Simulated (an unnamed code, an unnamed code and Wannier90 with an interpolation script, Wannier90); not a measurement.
# G0W0 band structure of AlN (honeycomb monolayer), part 2 of 3

Aim: the G0W0 bands of AlN (honeycomb monolayer) along the symmetry lines, with the gap off the mesh.

unnamed code; PBE, Wannier functions and G0W0, plane waves, PAW. Known limits of the many-body steps: not at the basis limit.

So far. Step 2 (PBE bands): The gap is indirect, with the least direct gap 0.72 eV higher.

## (4) Wannier functions by Wannier90 (Al:3s Al:3p N:2p) on 24×24×1

Localised functions give a small Hamiltonian that interpolates between mesh points at no cost.

This step: maximally localised Wannier functions from the overlaps of PBE states (plane waves, PAW).

The input, w.win:

```
num_iter = 1200
conv_tol = 1.0e-8
conv_window = 5
dis_num_iter = 4000
dis_conv_tol = 1.0e-8
dis_mix_ratio = 0.7
write_hr = true
use_ws_distance = false
num_print_cycles = 50
! dft wannier90 interface
! projections by site (counted from 0) and shell: 0 3S, 0 3P, 1 2P
! states of the run's bands (counted from 1): 1-29
num_bands = 29
num_wann  = 7
dis_win_min = -10.29
dis_win_max = 11.44
dis_froz_min = -10.29
dis_froz_max = 0.09
guiding_centres = true
shell_list = 5 1

begin unit_cell_cart
Ang
       3.1269253043229863  -2.8867473209213818e-11                      0.0
      -1.5634626521364932       2.7079967492945265                      0.0
                      0.0                      0.0                     23.2
end unit_cell_cart

begin atoms_frac
Al        0.3333333333333333       0.6666666666666666                      0.5
N         0.6666666666666666       0.3333333333333333                      0.5
end atoms_frac

mp_grid = 24 24 1

[... the mesh's points ...]
```

Started as:

```
$ OMP_NUM_THREADS=1 mpirun -n 8 wannier90.x w > wannier90.x.log
```

Numbers of over 12 decimals in the logs are rounded to 6 here.

The log of the run:

```text
TEM
                                    ------

                              Lattice Vectors (Ang)
                    a_1     3.126925  -0.000000   0.000000
                    a_2    -1.563463   2.707997   0.000000
                    a_3     0.000000   0.000000  23.200000

                   Unit Cell Volume:     196.45072  (Ang^3)

                        Reciprocal-Space Vectors (Ang^-1)
                    b_1     2.009381   1.160117  -0.000000
                    b_2     0.000000   2.320234  -0.000000
                    b_3    -0.000000  -0.000000   0.270827

 *----------------------------------------------------------------------------*
 |   Site       Fractional Coordinate          Cartesian Coordinate (Ang)     |
 +----------------------------------------------------------------------------+
 | al   1   0.33333   0.66667   0.50000   |    0.00000   1.80533  11.60000    |
 | n    1   0.66667   0.33333   0.50000   |    1.56346   0.90267  11.60000    |
 *----------------------------------------------------------------------------*
                                ------------
                                K-POINT GRID
                                ------------

             Grid size = 24 x 24 x  1      Total points =  576

 *---------------------------------- MAIN ------------------------------------*
 |  Number of Wannier Functions               :                 7             |
 |  Number of Objective Wannier Functions     :                 7             |
 |  Number of input Bloch states              :                29             |
 |  Output verbosity (1=low, 5=high)          :                 1             |
 |  Timing Level (1=low, 5=high)              :                 1             |
 |  Optimisation (0=memory, 3=speed)          :                 3             |
 |  Length Unit                               :               Ang             |
 |  Post-processing setup (write *.nnkp)      :                 F             |
 |  Using Gamma-only branch of algorithms     :                 F             |
 *----------------------------------------------------------------------------*
 *------------------------------- WANNIERISE ---------------------------------*
 |  Total number of iterations                :              1200             |
 |  Number of CG steps before reset           :                 5             |
 |  Trial step length for line search         :             2.000             |
 |  Convergence tolerence                     :         0.100E-07             |
 |  Convergence window                        :                 5             |
 |  Iterations between writing output         :                50             |
 |  Iterations between backing up to disk     :               100             |
 |  Write r^2_nm to file                      :                 F             |
 |  Write xyz WF centres to file              :                 F             |
 |  Write on-site energies <0n|H|0n> to file  :                 F             |
 |  Use guiding centre to control phases      :                 T             |
 |  Use phases for initial projections        :                 F             |
 |  Iterations before starting guiding centres:                 0             |
 |  Iterations between using guiding centres  :                 1             |
 *----------------------------------------------------------------------------*
 *------------------------------- DISENTANGLE --------------------------------*
 |  Using band disentanglement                :                 T             |
 |  Total number of iterations                :              4000             |
 |  Mixing ratio                              :             0.700             |
 |  Convergence tolerence                     :         1.000E-08             |
 |  Convergence window                        :                 3             |
 *----------------------------------------------------------------------------*
 *-------------------------------- PLOTTING ----------------------------------*
 |  Plotting Hamiltonian in WF basis          :                 T             |
 *----------------------------------------------------------------------------*

 *---------------------------------- K-MESH ----------------------------------*
 +----------------------------------------------------------------------------+
 |                    Distance to Nearest-Neighbour Shells                    |
 |                    ------------------------------------                    |
 |          Shell             Distance (Ang^-1)          Multiplicity         |
 |          -----             -----------------          ------------         |
 |             1                   0.096676                      6            |
 |             2                   0.167448                      6            |
 |             3                   0.193353                      6            |
 |             4                   0.255782                     12            |
 |             5                   0.270827                      2            |
 |             6                   0.287565                     12            |
 |             7                   0.290029                      6            |
 |             8                   0.318412                     12            |
[...]
------------------------------------------------------------------------------
 Cycle:    200
[...]
WF centre and spread    2  (  0.000000,  1.805331,-11.599993 )     5.55335133
[...]
WF centre and spread    5  (  1.563463,  0.902666,-11.600000 )     1.55495393
[...]
Sum of centres and spreads (  4.690388,  9.929207, 34.800001 )    20.59118384

    200    -0.939E-05     0.0044497423       20.5911838412       6.94  <-- CONV
        O_D=      0.0675509 O_OD=      5.5007764 O_TOT=     20.5911838 <-- SPRD
 Delta: O_D= -0.1884727E-05 O_OD= -0.7509302E-05 O_TOT= -0.9394029E-05 <-- DLTA
 ------------------------------------------------------------------------------
 Cycle:    250
[...]
WF centre and spread    2  (  0.000000,  1.805331,-11.599643 )     5.55339097
[...]
Sum of centres and spreads (  4.690388,  9.929241, 34.800033 )    20.59097708

    250    -0.108E-05     0.0011012097       20.5909770834       7.26  <-- CONV
        O_D=      0.0675551 O_OD=      5.5005654 O_TOT=     20.5909771 <-- SPRD
 Delta: O_D=  0.9899385E-07 O_OD= -0.1175221E-05 O_TOT= -0.1076227E-05 <-- DLTA
 ------------------------------------------------------------------------------
 Cycle:    300
[...]
Sum of centres and spreads (  4.690388,  9.929259, 34.808214 )    20.58466570

    300    -0.130E-02     0.0345546280       20.5846657012       7.58  <-- CONV
        O_D=      0.0685700 O_OD=      5.4932392 O_TOT=     20.5846657 <-- SPRD
 Delta: O_D=  0.5039997E-03 O_OD= -0.1803357E-02 O_TOT= -0.1299357E-02 <-- DLTA
 ------------------------------------------------------------------------------
 Cycle:    350
[...]
Sum of centres and spreads (  4.690388,  9.928720, 34.807365 )    17.71733482

    350    -0.141E-01     0.1848695114       17.7173348215       7.89  <-- CONV
        O_D=      0.1969189 O_OD=      2.4975593 O_TOT=     17.7173348 <-- SPRD
 Delta: O_D= -0.2233809E-02 O_OD= -0.1187620E-01 O_TOT= -0.1411000E-01 <-- DLTA
 ------------------------------------------------------------------------------
 Cycle:    400
[...]
Sum of centres and spreads (  4.690388,  9.928329, 11.600658 )    17.49215157

    400    -0.868E-03     0.0311675889       17.4921515675       8.21  <-- CONV
        O_D=      0.2066618 O_OD=      2.2626332 O_TOT=     17.4921516 <-- SPRD
 Delta: O_D=  0.1383466E-03 O_OD= -0.1006369E-02 O_TOT= -0.8680223E-03 <-- DLTA
 ------------------------------------------------------------------------------
 Cycle:    450
[...]
Sum of centres and spreads (  4.690388,  9.928275, 11.600102 )    17.48007861

    450    -0.354E-04     0.0065130769       17.4800786081       8.53  <-- CONV
        O_D=      0.2078088 O_OD=      2.2494132 O_TOT=     17.4800786 <-- SPRD
 Delta: O_D=  0.2170539E-04 O_OD= -0.5707171E-04 O_TOT= -0.3536631E-04 <-- DLTA
 ------------------------------------------------------------------------------
 Cycle:    500
[...]
Sum of centres and spreads (  4.690388,  9.928265, 11.600018 )    17.47954627

    500    -0.133E-05     0.0016600687       17.4795462658       8.85  <-- CONV
        O_D=      0.2079453 O_OD=      2.2487444 O_TOT=     17.4795463 <-- SPRD
 Delta: O_D= -0.7786341E-06 O_OD= -0.5545782E-06 O_TOT= -0.1333212E-05 <-- DLTA
 ------------------------------------------------------------------------------
 Cycle:    550
[...]
WF centre and spread    3  (  0.000001,  2.233121,-11.599996 )     3.94947628
[...]
WF centre and spread    5  (  1.563463,  0.903068,-11.599989 )     1.61274606
[...]
WF centre and spread    7  (  1.563463,  0.820609, 11.599997 )     1.06897522
  Sum of centres and spreads (  4.690388,  9.928263, 11.600003 )    17.47952102

    550    -0.806E-07     0.0002873088       17.4795210177       9.17  <-- CONV
        O_D=      0.2079711 O_OD=      2.2486934 O_TOT=     17.4795210 <-- SPRD
 Delta: O_D= -0.4489489E-06 O_OD=  0.3683130E-06 O_TOT= -0.8063598E-07 <-- DLTA
 ------------------------------------------------------------------------------

             <<<     Delta < 1.000E-08  over  5 iterations     >>>
             <<< Wannierisation convergence criteria satisfied >>>

 Final State
  WF centre and spread    1  ( -0.000000,  1.887299, 10.135036 )     2.97592736
  WF centre and spread    2  ( -0.000000,  1.887243,-10.135007 )     2.97588727
  WF centre and spread    3  (  0.000001,  2.233125,-11.599999 )     3.94953327
  WF centre and spread    4  ( -0.000000,  1.200742, 11.599969 )     3.76537134
  WF centre and spread    5  (  1.563463,  0.903066,-11.599996 )     1.61273233
  WF centre and spread    6  (  1.563463,  0.996209, 11.600000 )     1.13103787
  WF centre and spread    7  (  1.563463,  0.820577, 11.599998 )     1.06903038
  Sum of centres and spreads (  4.690388,  9.928262, 11.600001 )    17.47951982

         Spreads (Ang^2)       Omega I      =    15.022856568
        ================       Omega D      =     0.207977754
                               Omega OD     =     2.248685495
    Final Spread (Ang^2)       Omega Total  =    17.479519817
 ------------------------------------------------------------------------------

 Writing checkpoint file w.chk... done

 *---------------------------------------------------------------------------*
 |                               PLOTTING                                    |
 *---------------------------------------------------------------------------*

 All done: wannier90 exiting
```

This step gave:

```yaml
gauge_invariant_spread: 15.02 Å²
diagonal_spread: 0.2080 Å²
off_diagonal_spread: 2.249 Å²
total_spread: 17.48 Å²
disentanglement_steps: 522
r_m_s_interpolation_error: 2.52e-4 eV
r_m_s_error_near_the_gap: 3.13e-4 eV
```

Near the gap the model misses directly solved bands by 0.3 meV r.m.s. and by 2 meV at most in the window tested. This tests the starting bands, not the corrections carried with them.

Wannier functions, by row:

```
function  x (Å)  y (Å)   z (Å)  spread (Å²)  nearest atom  distance (Å)
       1      0  1.887   10.13        2.976           Al1         1.467
       2      0  1.887  -10.13        2.976           Al1         1.467
       3      0  2.233   -11.6         3.95           Al1         0.428
       4      0  1.201    11.6        3.765           Al1         0.605
       5  1.563  0.903   -11.6        1.613            N2             0
       6  1.563  0.996    11.6        1.131            N2         0.094
       7  1.563  0.821    11.6        1.069            N2         0.082
```

Frozen up to 5.41 eV; above it the model need not follow the bands. The electronic bands at the labelled points (eV, zero at the valence-band top):

```
point  band 2  band 3  band 4  band 5  band 6  band 7  band 8
    Γ   -2.25   -0.72   -0.72    2.91    4.87   11.96   11.96
    M   -4.83   -1.45   -0.29    5.32    6.16    8.53   16.26
    K   -3.83   -3.60    0.00    6.05    8.09    9.17   11.59
    Γ   -2.25   -0.72   -0.72    2.91    4.87   11.96   11.96
```

The same for Kohn-Sham, solved directly:

```
point  band 2  band 3  band 4  band 5  band 6  band 7  band 8
    Γ   -2.25   -0.72   -0.72    2.91    4.87    5.49    6.01
    M   -4.83   -1.45   -0.29    5.32    6.14    8.31    9.53
    K   -3.83   -3.60    0.00    6.03    8.08    8.30    9.14
    Γ   -2.25   -0.72   -0.72    2.91    4.87    5.49    6.01
```

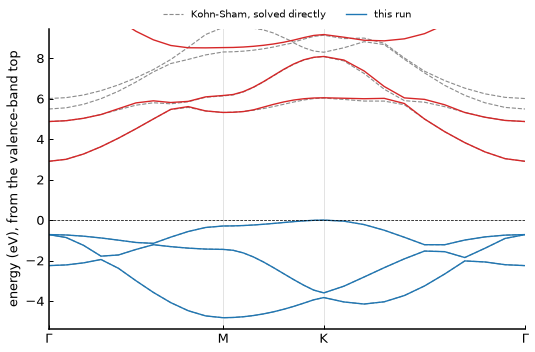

Electronic bands along the path; lines of filled and empty bands in two colours; dashed: Kohn-Sham, solved directly.

## (5) G0W0 at every point of the mesh: 12×12×1 mesh, 319 empty bands, screening to 80 eV

Now the one-shot GW correction: screening in the RPA, then the self-energy of the levels asked for.

This step: G0W0 on PBE, plane waves, PAW.

The input, input.yaml:

```yaml
crystal:
  lattice:
    - [3.1269253043, 0.0, 0.0]
    - [-1.5634626521, 2.7079967493, 0.0]
    - [0.0, 0.0, 23.2]
  atoms:
    - { symbol: Al, position: [0.3333333333, 0.6666666667, 0.5000002682] }
    - { symbol: "N", position: [0.6666666667, 0.3333333333, 0.4999997318] }
  periodic: [true, true, false]
kpoints:
  mp_grid: { grid: [12, 12, 1] }
hamiltonian:
  xc: pbe
scf:
  occupations: { method: fixed }
gw:
  n_empty_bands: 319
  ecut_chi: 80.0
  qp_bands: [v3, c2]
  screening: { model: contour_deformation }
```

Started as:

```
$ dft run input.yaml --threads 12 --pin off --max-ram 22118MiB --backend cpu --events-out ev --progress --plain --runs-dir out
```

The log of the run:

```text
[...]
Crystal: 2 atoms, lattice volume = 196.451 Å³
Basis set: ecut = 420 eV, 3809 PW (Γ)
Bands: 8, of which v1, the nominal top of the filled ones, is band 4 counted from 1 (3 counted from 0)
Symmetry: 12 space group operations
[...]
k-points: 19 of 144 (time reversal used)
[...]
SCF iter   1: F=—  HF=-923.230488 eV  |F-HF|=—  |Δ(HF+E_count)|=         —  Δρ=8.14e-4  dr2=9.82e-4  ethr=1.77e-3  ⟨swp⟩=6.6  Hψ=1188  notcnv=0  defer=37
[...]
SCF iter   6: F=-923.233590 eV  HF=-923.233590 eV  |F-HF|=6.38e-9  |Δ(HF+E_count)|=   1.93e-8  Δρ=1.31e-6  dr2=3.58e-9  ethr=1.13e-9  ⟨swp⟩=10.5  Hψ=1261  notcnv=0
SCF 1 converged in 6 iterations: F = -923.233590 eV  dr2 = 3.58e-9
[...]
G₀W₀ screening: q 1/19
[... further progress lines ...]
SCF converged after 6 iterations
Free energy (F): -923.233590 eV
[...]
Internal energy: -923.233590 eV  (E = F + TS)
E sigma→0 (E₀):  -923.233590 eV
Fermi energy:    -5.319380 eV
[...]
--- Band table (eV; the first three rows and the last of 19) ---
[...]
° read free of the cell's end (the report's vacuum.weakly_bound_levels)
--- G₀W₀: contour deformation, 6 samples at zero and on the imaginary axis and 5 off it, 144 q-points, 319 empty bands' worth ---
  eigenvalues of the whole cell's RPA ε∞ on this k-mesh (on a slab, of 1 + 4πα/V) = 1.1065, 1.4547, 1.4547; static W/v taken at q = 0 is 0.838745
  `?` marks the rows in doubt; gw_qp.tsv's column doubts and the gw_qp event give each row's grounds
    ik  band        ε_KS         Σx   Σc(E_QP)       V_xc       Z   E_QP_lin       E_QP  E_QP is
     0     2     -7.5695   -17.0999     2.9517   -12.4565  0.7506    -9.3479    -9.2613  root
     0     3     -6.0349   -22.0940     3.0314   -17.8005  0.7713    -7.3239    -7.2970  root
     0     4     -6.0349   -22.0940     3.0314   -17.8005  0.7713    -7.3239    -7.2970  root
     0     5     -2.4134    -4.3485    -2.2449    -7.6063  0.8542    -1.3890    -1.4005  root
     0     6     -0.4466    -1.6791    -1.0807    -3.3497  0.9064     0.1465     0.1433  root
     1     2     -7.4747   -17.1442     2.9235   -12.5366  0.7519    -9.2427    -9.1588  root
     1     3     -6.4176   -21.6866     3.0328   -17.3442  0.7690    -7.7583    -7.7272  root
     1     4     -6.0904   -22.0775     3.0448   -17.7587  0.7708    -7.3922    -7.3644  root
     1     5     -2.1526    -4.3883    -2.1833    -7.5862  0.8532    -1.1261    -1.1380  root
     1     6     -0.3339    -1.7990    -1.1301    -3.5482  0.9028     0.2890     0.2853  root
     2     2     -7.2977   -21.2015     3.1878   -16.6069  0.7600    -8.7485    -8.7045  root
     2     3     -7.1988   -17.2917     2.8454   -12.7877  0.7554    -8.9335    -8.8574  root
     2     4     -6.2369   -22.0373     3.0800   -17.6545  0.7696    -7.5697    -7.5398  root
     2     5     -1.5553    -4.1345    -2.1694    -7.3246  0.8523    -0.5218    -0.5347  root
[...]
5     2     -9.9017   -20.4064     4.0052   -14.8714  0.7146   -11.5364   -11.4316  root ?
[...]
6     2    -10.1449   -20.2941     4.0856   -14.6783  0.7081   -11.7834   -11.6750  root ?
[...]
11     2    -10.0126   -20.3389     4.0394   -14.7682  0.7117   -11.6514   -11.5440  root ?
[...]
14     2     -9.6784   -20.4582     3.9215   -15.0034  0.7201   -11.3125   -11.2118  root ?
[...]
15     2     -9.8541   -20.3606     3.9776   -14.8470  0.7155   -11.4944   -11.3901  root ?
[...]
18     2     -9.1482   -20.7708     3.7144   -15.5449  0.7310   -10.7407   -10.6597  root
    18     3     -8.9177   -20.3344     3.6743   -15.0761  0.7361   -10.5849   -10.5016  root
    18     4     -5.3194   -19.5447     2.5658   -15.6281  0.7680    -6.7039    -6.6702  root
    18     5      0.7127    -3.9213    -3.2488    -8.3338  0.8173     1.9012     1.8763  root
    18     6      2.7652    -5.2475    -3.6942   -10.2407  0.7673     4.1286     4.0642  root
```

Run time: 4 min. Hardware: 12 threads; peak memory 4.8 GiB.

This step gave:

| Item | Value |
| --- | --- |
| bands summed | 323 |
| plane waves in the screening matrix | 309 |
| q-points in the mesh | 144 |
| G0W0 gap on the mesh | 5.270 eV |
| k of the valence top | 0.3333, 0.3333, 0 |
| k of the conduction bottom | 0, 0, 0 |
| starting gap on the mesh | 2.906 eV |
| Z at the valence top | 0.7680 |
| Z at the conduction bottom | 0.8542 |
| least direct G0W0 gap on the computed points | 5.897 eV |

The gap on the mesh goes from 2.91 eV to 5.27 eV, a correction of +2.36 eV. Between the two edge states, bare exchange in place of the xc potential would open the gap by 7.17 eV, and correlation takes back 4.81 eV.

(Continued in part 3 of 3.)

[Paths, hosts, dates, memory and timing lines, banners, echoed tables and standing remarks are left out of the program output.]

[Logs are printed without paths, hosts, clocks, repeated set-up lines and the standing remarks that a program may print on its own settings, such as how far it seeks lower states.]

[Runs of the session that timed out or met a known fault of the program may be left out.]

[Hosts, paths, dates, database ids (printed as entryN), source tags and the programs' standing remarks are cut or masked in the printed files.]
